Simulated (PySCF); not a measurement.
## Run report: CH₆GeSi, single-point calculation

The run: single-point calculation of CH₆GeSi, SMILES [CH2]1[SiH2][GeH2]1. Method and program: r2SCAN/def2-TZVPP, RKS, dispersion D4 (PySCF 2.14.0).

The geometry was optimised with PBE0-D4/def2-TZVP.

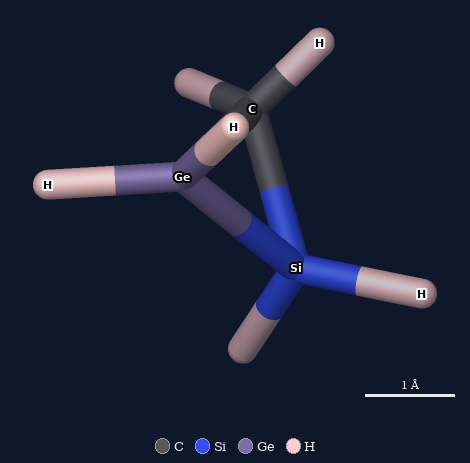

*The structure (stick view, seen at a tilt). Sticks mark near contacts.*

## Input (input.py)
```python
from pyscf import gto, dft

system = gto.M(
    atom=[
    ('C', (-0.719504, 0.094864, -0.694263)),
    ('Si', (0.893115, 0.897692, -0.154880)),
    ('Ge', (-0.020592, -0.941214, 0.875217)),
    ('H', (-1.643546, 0.641939, -0.526607)),
    ('H', (-0.731057, -0.435419, -1.642944)),
    ('H', (0.803304, 2.241093, 0.464352)),
    ('H', (2.050954, 0.762387, -1.069982)),
    ('H', (0.425692, -2.366813, 0.549689)),
    ('H', (-0.871169, -0.826986, 2.140589)),
],
    max_memory=1860,
    basis='def2-tzvpp',
    spin=0,
    verbose=3,
)

mf = dft.RKS(system)
mf.xc = 'r2scan'
mf = mf.density_fit(auxbasis='def2-universal-jkfit')
mf.grids.level = 4
mf.conv_tol = 1e-10
mf.disp = 'd4'
mf.kernel()
if not mf.converged:
    mf = mf.newton().run(mf.mo_coeff, mf.mo_occ)

e_tot = mf.e_tot
print('Final energy', e_tot)
```

Machine: 1 thread of Arm Neoverse V2, 24 GiB of memory available, shared host.

Command:
```bash
OMP_NUM_THREADS=1 python input.py
```

## The program's output
```
converged SCF energy = -2408.13003874178
Final energy -2408.130038741779
```

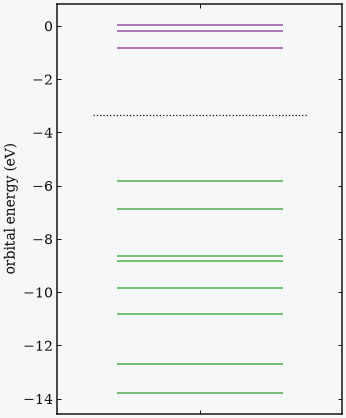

*Orbital energies near the frontier; the dotted line parts filled from empty levels, and levels within 0.02 eV of each other stand side by side.*

Highest filled −5.83 eV, lowest empty −0.82 eV, 5.01 eV apart.

## Results in brief

```json
{"quantity": "outcome", "value": "converged"}
{"quantity": "total energy", "value": "−2408.130039 hartree"}
{"quantity": "dispersion energy", "value": "−0.001513 hartree"}
{"quantity": "basis functions", "value": "205"}
{"quantity": "HOMO", "value": "−5.83 eV"}
{"quantity": "LUMO", "value": "−0.82 eV"}
{"quantity": "dipole moment", "value": "0.44 D"}
{"quantity": "wall time", "value": "1.8 min"}
{"quantity": "peak memory", "value": "0.76 GiB"}
```
